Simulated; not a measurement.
# Geometry relaxation, with input and output: WH$_{5}$ClF

WH$_{5}$ClF, multiplicity 2, computed with UKS B3LYP/def2-mTZVP.

The input holds or restrains some coordinates. It belongs to a series of runs on one base structure; here: pulled along the bonds that form and break, towards end B. Figures and captions count atoms from 1; the log counts them from 0 in places.

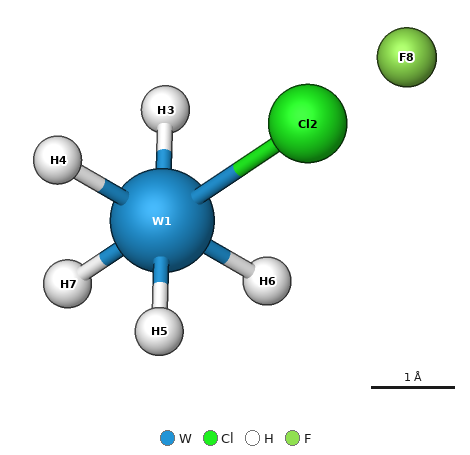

Fig. 1: The structure as given in the input (ball-and-stick view, seen at a tilt; atoms are numbered from 1 in the order of the input). Sticks mark near contacts.

The input:
```yaml
crystal:
  periodic: [false, false, false]
  atoms:
    - { symbol: W, position_ang: [0.0, 0.0, 0.0] }
    - { symbol: Cl, position_ang: [0.0, 0.0, 2.64] }
    - { symbol: H, position_ang: [1.72, 0.0, 0.0] }
    - { symbol: H, position_ang: [0.0, 1.72, 0.0] }
    - { symbol: H, position_ang: [-1.72, 0.0, 0.0] }
    - { symbol: H, position_ang: [0.0, -1.72, 0.0] }
    - { symbol: H, position_ang: [0.0, 0.0, -1.72] }
    - { symbol: F, position_ang: [0.0, 0.0, 4.44] }
magnetization:
  spin_polarized: true
  initial_magnetization: 1
basis:
  gaussian: { orbitals: def2-mTZVP }
hamiltonian:
  xc: b3lyp
relax:
  f_tol: 0.15
  max_steps: 25
  restrain:
    - { distance: [1, 7], at: 1.5, k: 30.0 }
    - { distance: [0, 1], at: 3.59, k: 30.0 }
```

Run as:
```bash
dft run input.yaml --threads 4 --pin off --max-ram 5120MiB --backend cpu --events-out ev --progress --plain --runs-dir out
```

Log:
```
The last accepted step is kept in [file] (removed where the run ends without a failure and the disk answers)
Engine: dft, x86_64-unknown-linux-gnu
Functional definition: B3LYP
  parameter a0 = 0.2
  parameter ax = 0.72
  parameter ac = 0.81
  exchange = (1 - a0 - ax)*slater_x + ax*b88_x + a0*exact_x
  correlation = (1 - ac)*vwn_rpa_c + ac*lyp_c
1010 factors; integrals over basis functions are off by at most 4.5e-4 eV
mean field evaluation 1: about -17132.9355 eV, gradient 3.5e1 eV
mean field evaluation 2: about -16739.8751 eV, gradient 2.2e2 eV
mean field evaluation 4: about -17073.5531 eV, gradient 1.1e2 eV
mean field evaluation 8: about -17135.4162 eV, gradient 2.0e1 eV
mean field evaluation 16: about -17138.8388 eV, gradient 8.7e-4 eV
mean field evaluation 32: about -17138.8393 eV, gradient 5.4e-3 eV
mean field evaluation 64: about -17138.8530 eV, gradient 1.9e-5 eV
mean field evaluation 96: about -17085.4764 eV, gradient 1.4e2 eV
mean field evaluation 128: about -17138.4490 eV, gradient 4.1e0 eV
mean field evaluation 160: about -17138.8437 eV, gradient 2.1e-4 eV
mean field evaluation 192: about -17138.8147 eV, gradient 1.3e-3 eV
mean field evaluation 224: about -17138.7794 eV, gradient 2.0e0 eV
mean field evaluation 256: about -17138.8218 eV, gradient 6.4e-1 eV
mean field evaluation 288: about -17138.8437 eV, gradient 6.9e-3 eV
mean field evaluation 320: about -17131.4520 eV, gradient 2.6e1 eV
mean field evaluation 352: about -17138.7547 eV, gradient 1.5e0 eV
mean field evaluation 384: about -17138.8148 eV, gradient 7.6e-4 eV
mean field evaluation 416: about -17138.5455 eV, gradient 4.3e-1 eV
mean field evaluation 448: about -17138.6948 eV, gradient 5.6e-1 eV
mean field evaluation 480: about -17138.8333 eV, gradient 1.8e-1 eV
mean field evaluation 512: about -17138.7657 eV, gradient 9.3e-1 eV
mean field -17138.85300893 eV, -629.8412309463 hartree, gradient 2.1e-9 eV, S^2 1.933727; 27 other end points of the search recorded, 0 dependent functions left out
the calculation of the forces begins
reference -17138.85327931 eV, -629.8412408826 hartree; 23, 22 occupied and 69, 70 virtual orbitals, 1010 factors
WARN: the results are in doubt because the forces break the atoms' symmetry
relax step   1: F+E_penalty+E_count = -17138.85300893 eV  Δ(F+E_penalty+E_count) = +0.000e0 eV  max|allowed force component| = 5.534e0 eV/Å  E_restraint = 14.88750000 eV  max|allowed force component, restraints' pulls added| = 3.197e1 eV/Å  Δτ_max = 0.0000 Å  (2789 SCF iters, accepted)
  distance Cl 1 - F 7 = 1.8000 Å
  distance W 0 - Cl 1 = 2.6400 Å
these checks for a lower state are left out or cut short: starts, cluster_reference, orbital_swaps, neighbouring_geometries, increment
1010 factors; integrals over basis functions are off by at most 3.4e-4 eV
mean field evaluation 544: about -17137.8769 eV, gradient 2.0e-5 eV
mean field evaluation 576: about -17139.6591 eV, gradient 2.1e-2 eV
mean field -17139.65965271 eV, -629.8708745585 hartree, gradient 1.8e-8 eV, S^2 0.810279; 1 other end points of the search recorded, 0 dependent functions left out
[... from here on the field's lines of each further geometry are left out, up to the last ...]
relax step   2: F+E_penalty+E_count = -17139.65965271 eV  Δ(F+E_penalty+E_count) = -8.066e-1 eV  max|allowed force component| = 2.552e0 eV/Å  E_restraint = 5.34076784 eV  max|allowed force component, restraints' pulls added| = 2.299e1 eV/Å  Δτ_max = 0.1947 Å  (395 SCF iters, accepted)
relax step   3: F+E_penalty+E_count = -17140.05030479 eV  Δ(F+E_penalty+E_count) = -3.907e-1 eV  max|allowed force component| = 5.187e0 eV/Å  E_restraint = 2.44646027 eV  max|allowed force component, restraints' pulls added| = 1.305e1 eV/Å  Δτ_max = 0.0975 Å  (365 SCF iters, accepted)
relax step   4: F+E_penalty+E_count = -17140.22535029 eV  Δ(F+E_penalty+E_count) = -1.750e-1 eV  max|allowed force component| = 5.940e0 eV/Å  E_restraint = 1.47987352 eV  max|allowed force component, restraints' pulls added| = 9.070e0 eV/Å  Δτ_max = 0.0487 Å  (63 SCF iters, accepted)
relax step   5: F+E_penalty+E_count = -17140.67034272 eV  Δ(F+E_penalty+E_count) = -4.450e-1 eV  max|allowed force component| = 5.710e0 eV/Å  E_restraint = 0.59276332 eV  max|allowed force component, restraints' pulls added| = 5.710e0 eV/Å  Δτ_max = 0.0732 Å  (55 SCF iters, accepted)
relax step   6: F+E_penalty+E_count = -17141.39809930 eV  Δ(F+E_penalty+E_count) = -7.278e-1 eV  max|allowed force component| = 4.325e0 eV/Å  E_restraint = 0.18416227 eV  max|allowed force component, restraints' pulls added| = 4.325e0 eV/Å  Δτ_max = 0.1097 Å  (47 SCF iters, accepted)
relax step   7: F+E_penalty+E_count = -17142.34789233 eV  Δ(F+E_penalty+E_count) = -9.498e-1 eV  max|allowed force component| = 3.065e0 eV/Å  E_restraint = 0.10982567 eV  max|allowed force component, restraints' pulls added| = 2.157e0 eV/Å  Δτ_max = 0.1643 Å  (45 SCF iters, accepted)
relax step   8: F+E_penalty+E_count = -17142.88841889 eV  Δ(F+E_penalty+E_count) = -5.405e-1 eV  max|allowed force component| = 2.932e0 eV/Å  E_restraint = 0.12949982 eV  max|allowed force component, restraints' pulls added| = 1.985e0 eV/Å  Δτ_max = 0.1949 Å  (40 SCF iters, accepted)
relax step   9: F+E_penalty+E_count = -17142.92388860 eV  Δ(F+E_penalty+E_count) = -3.547e-2 eV  max|allowed force component| = 2.801e0 eV/Å  E_restraint = 0.13351376 eV  max|allowed force component, restraints' pulls added| = 2.376e-1 eV/Å  Δτ_max = 0.0227 Å  (35 SCF iters, accepted)
the calculation of the forces begins
reference -17142.92294462 eV, -629.9907983242 hartree; 23, 22 occupied and 69, 70 virtual orbitals, 1010 factors
relax step  10: F+E_penalty+E_count = -17142.92267384 eV  Δ(F+E_penalty+E_count) = +1.215e-3 eV  max|allowed force component| = 2.807e0 eV/Å  E_restraint = 0.13097764 eV  max|allowed force component, restraints' pulls added| = 3.227e-2 eV/Å  Δτ_max = 0.0068 Å  (37 SCF iters, accepted)
  distance Cl 1 - F 7 = 1.5931 Å
  distance W 0 - Cl 1 = 3.5980 Å
1010 factors; integrals over basis functions are off by at most 3.7e-4 eV
mean field evaluation 736: about -17142.9227 eV, gradient 1.0e-3 eV
```

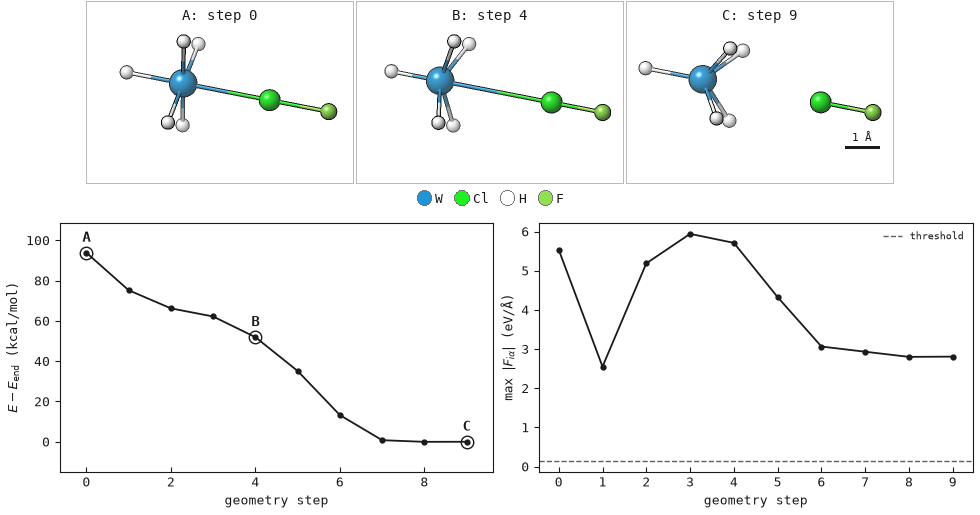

Fig. 2: Frames of the restrained relaxation (ball-and-stick view, seen at a tilt) above the curves, on which the letters mark them (the first geometry is step 0 here and step 1 in the log).

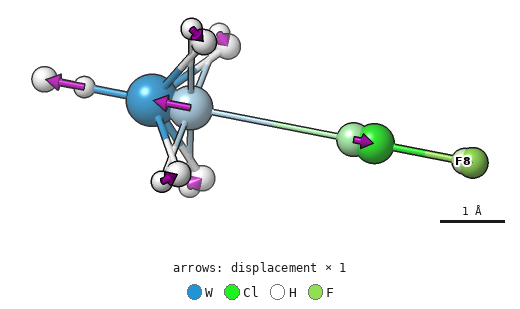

Fig. 3: Start (faint) and end (solid) with the displacements as pink arrows, at true length (ball-and-stick view, seen at a tilt). The two geometries are laid on each other by the best rigid fit. The atom that moves furthest after the best rigid fit is H7 (0.65 Å). By element the largest moves are H 0.65 Å, W 0.62 Å, Cl 0.34 Å, F 0.13 Å. Distances before and after: W1–Cl2 2.640 → 3.598 Å, Cl2–F8 1.800 → 1.593 Å, W1–H7 1.720 → 1.743 Å, W1–H3 1.720 → 1.698 Å. Bonds break: W1–Cl2 (2.64 → 3.60 Å). Among the angles that change: H3–W1–H5 180.0° → 122.0°, H3–W1–H7 90.0° → 119.0°, H3–W1–H4 90.0° → 76.4°. After 9 geometry steps the energy has fallen by 93.8 kcal/mol. The largest force component goes from 5.5 to 2.8 eV/Å. (Atoms are counted from 1 in the order of the input.)

```
mean field -17142.92267384 eV, -629.9907883732 hartree, gradient 2.7e-5 eV, S^2 0.759979; 3 other end points of the search recorded, 0 dependent functions left out
the calculation of the forces begins
reference -17142.92294462 eV, -629.9907983242 hartree; 23, 22 occupied and 69, 70 virtual orbitals, 1010 factors
Total energy: -17142.92294462 eV, -629.9907983242 hartree
Atom 0 at     0.000000     0.000000    -0.622382 Å, force     0.000001     0.000001    -0.223609 eV/Å
Atom 1 at    -0.000002    -0.000002     2.975577 Å, force    -0.000008    -0.000008    -2.586615 eV/Å
Atom 2 at     1.485275     0.000117     0.200856 Å, force    -0.006613    -0.000299    -0.001594 eV/Å
Atom 3 at     0.000117     1.485275     0.200856 Å, force    -0.000299    -0.006613    -0.001594 eV/Å
Atom 4 at    -1.485274    -0.000117     0.200856 Å, force     0.006613     0.000299    -0.001592 eV/Å
Atom 5 at    -0.000117    -1.485274     0.200856 Å, force     0.000299     0.006613    -0.001592 eV/Å
Atom 6 at     0.000000     0.000000    -2.365300 Å, force    -0.000000    -0.000000     0.009894 eV/Å
Atom 7 at     0.000001     0.000001     4.568682 Å, force     0.000007     0.000007     2.806701 eV/Å
Dipole moment:    -0.000000    -0.000000    -0.561326 e Å
```

Trajectory as extended XYZ (Å, eV, eV/Å), 10 frames, from step=1 to step=10:
```
8
Properties=species:S:1:pos:R:3:forces:R:3 step=1 energy=-17138.85301
W     0.0000    0.0000    0.0000    0.0000   0.0000   4.4358
Cl    0.0000    0.0000    2.6400    0.0000   0.0000  -5.5342
H     1.7200    0.0000    0.0000    1.4366   0.4730  -0.4951
H     0.0000    1.7200    0.0000    0.4730   1.4366  -0.4951
H    -1.7200    0.0000    0.0000   -1.4366  -0.4730  -0.4951
H     0.0000   -1.7200    0.0000   -0.4730  -1.4366  -0.4951
H     0.0000    0.0000   -1.7200    0.0000   0.0000  -0.2689
F     0.0000    0.0000    4.4400    0.0000   0.0000   3.3476
8
Properties=species:S:1:pos:R:3:forces:R:3 step=2 energy=-17139.65965
W     0.0000    0.0000   -0.1846    0.0000   0.0000  -2.3901
Cl    0.0000    0.0000    2.8347    0.0000   0.0000   0.6397
H     1.7436    0.0089   -0.0122    0.6354   0.0134   1.0954
H     0.0089    1.7436   -0.0122    0.0134   0.6354   1.0954
H    -1.7436   -0.0089   -0.0122   -0.6354  -0.0134   1.0954
H    -0.0089   -1.7436   -0.0122   -0.0134  -0.6354   1.0954
H     0.0000    0.0000   -1.7500    0.0000   0.0000  -2.5519
F     0.0000    0.0000    4.5089    0.0000   0.0000  -0.0793
8
Properties=species:S:1:pos:R:3:forces:R:3 step=3 energy=-17140.05031
W     0.0000    0.0000   -0.2821    0.0000   0.0000  -1.2858
Cl    0.0000    0.0000    2.9176    0.0000   0.0000  -1.7695
H     1.7478    0.0090   -0.0044   -0.2224  -0.0090   1.5066
H     0.0090    1.7478   -0.0044   -0.0090  -0.2224   1.5066
H    -1.7478   -0.0090   -0.0044    0.2224   0.0090   1.5066
H    -0.0090   -1.7478   -0.0044    0.0090   0.2224   1.5066
H     0.0000    0.0000   -1.7791    0.0000   0.0000  -5.1868
F     0.0000    0.0000    4.5212    0.0000   0.0000   2.2156
8
Properties=species:S:1:pos:R:3:forces:R:3 step=4 energy=-17140.22535
W     0.0000    0.0000   -0.3308    0.0000   0.0000   0.0640
Cl    0.0000    0.0000    2.9547    0.0000   0.0000  -2.9491
H     1.7465    0.0089    0.0029   -0.5040  -0.0120   1.3731
H     0.0089    1.7465    0.0029   -0.0120  -0.5040   1.3731
H    -1.7465   -0.0089    0.0029    0.5040   0.0120   1.3731
H    -0.0089   -1.7465    0.0029    0.0120   0.5040   1.3731
H     0.0000    0.0000   -1.8075    0.0000   0.0000  -5.9404
F     0.0000    0.0000    4.5319    0.0000   0.0000   3.3332
8
Properties=species:S:1:pos:R:3:forces:R:3 step=5 energy=-17140.67034
W     0.0000    0.0000   -0.3966    0.0000   0.0000   0.8840
Cl    0.0000    0.0000    3.0032    0.0000   0.0000  -3.9657
H     1.7359    0.0087    0.0183   -0.7944  -0.0148   1.1292
H     0.0087    1.7359    0.0183   -0.0148  -0.7944   1.1292
H    -1.7359   -0.0087    0.0183    0.7944   0.0148   1.1292
H    -0.0087   -1.7359    0.0183    0.0148   0.7944   1.1292
H     0.0000    0.0000   -1.8806    0.0000   0.0000  -5.7097
F     0.0000    0.0000    4.5609    0.0000   0.0000   4.2747
8
Properties=species:S:1:pos:R:3:forces:R:3 step=6 energy=-17141.39810
W     0.0000    0.0000   -0.4633    0.0000   0.0000   0.7609
Cl    0.0000    0.0000    3.0382    0.0000   0.0000  -3.6213
H     1.7106    0.0083    0.0426   -0.9615  -0.0163   0.8282
H     0.0083    1.7106    0.0426   -0.0163  -0.9615   0.8282
H    -1.7106   -0.0083    0.0426    0.9615   0.0163   0.8282
H    -0.0083   -1.7106    0.0426    0.0163   0.9615   0.8282
H     0.0000    0.0000   -1.9903    0.0000   0.0000  -4.3246
F     0.0000    0.0000    4.6049    0.0000   0.0000   3.8724
8
Properties=species:S:1:pos:R:3:forces:R:3 step=7 energy=-17142.34789
W     0.0000    0.0000   -0.5427    0.0000   0.0000   0.1937
Cl    0.0000    0.0000    3.0481    0.0000   0.0000  -2.8582
H     1.6384    0.0069    0.0938   -0.8199  -0.0155   0.4391
H     0.0069    1.6384    0.0938   -0.0155  -0.8199   0.4391
H    -1.6384   -0.0069    0.0938    0.8199   0.0155   0.4391
H    -0.0069   -1.6384    0.0938    0.0155   0.8199   0.4391
H     0.0000    0.0000   -2.1546    0.0000   0.0000  -2.1566
F     0.0000    0.0000    4.6337    0.0000   0.0000   3.0645
8
Properties=species:S:1:pos:R:3:forces:R:3 step=8 energy=-17142.88842
W     0.0000    0.0000   -0.6461    0.0000   0.0000   1.3355
Cl    0.0000    0.0000    2.9656    0.0000   0.0000  -2.7137
H     1.4913    0.0013    0.2085   -0.2257  -0.0035  -0.2409
H     0.0013    1.4913    0.2085   -0.0035  -0.2257  -0.2409
H    -1.4913   -0.0013    0.2085    0.2257   0.0035  -0.2409
H    -0.0013   -1.4913    0.2085    0.0035   0.2257  -0.2409
H     0.0000    0.0000   -2.3495    0.0000   0.0000  -0.5899
F     0.0000    0.0000    4.5560    0.0000   0.0000   2.9317
8
Properties=species:S:1:pos:R:3:forces:R:3 step=9 energy=-17142.92389
W     0.0000    0.0000   -0.6243    0.0000   0.0000  -0.1967
Cl    0.0000    0.0000    2.9802    0.0000   0.0000  -2.5845
H     1.4877    0.0004    0.2007   -0.0447  -0.0010  -0.0242
H     0.0004    1.4877    0.2007   -0.0010  -0.0447  -0.0242
H    -1.4877   -0.0004    0.2007    0.0447   0.0010  -0.0242
H    -0.0004   -1.4877    0.2007    0.0010   0.0447  -0.0242
H     0.0000    0.0000   -2.3721    0.0000   0.0000   0.0774
F     0.0000    0.0000    4.5734    0.0000   0.0000   2.8007
8
Properties=species:S:1:pos:R:3:forces:R:3 step=10 energy=-17142.92267
W     0.0000    0.0000   -0.6224    0.0000   0.0000  -0.2236
Cl    0.0000    0.0000    2.9756    0.0000   0.0000  -2.5866
H     1.4853    0.0001    0.2009   -0.0066  -0.0003  -0.0016
H     0.0001    1.4853    0.2009   -0.0003  -0.0066  -0.0016
H    -1.4853   -0.0001    0.2009    0.0066   0.0003  -0.0016
H    -0.0001   -1.4853    0.2009    0.0003   0.0066  -0.0016
H     0.0000    0.0000   -2.3653    0.0000   0.0000   0.0099
F     0.0000    0.0000    4.5687    0.0000   0.0000   2.8067
```

Key numbers:

- outcome: converged under the restraints of the input
- total energy: −17142.9229 eV
- mean-field energy: −17142.9229 eV
- ⟨S²⟩: 0.760
- largest force (length of the vector) at the end, held atoms and coordinates included: 2.807 eV/Å
- hardware: 4 threads of Intel Xeon @ 2.60GHz (Ice Lake), 24 GiB of memory available, shared host
- wall time: 1.7 min (CPU time 6.3 min)
- peak memory: 0.38 GiB
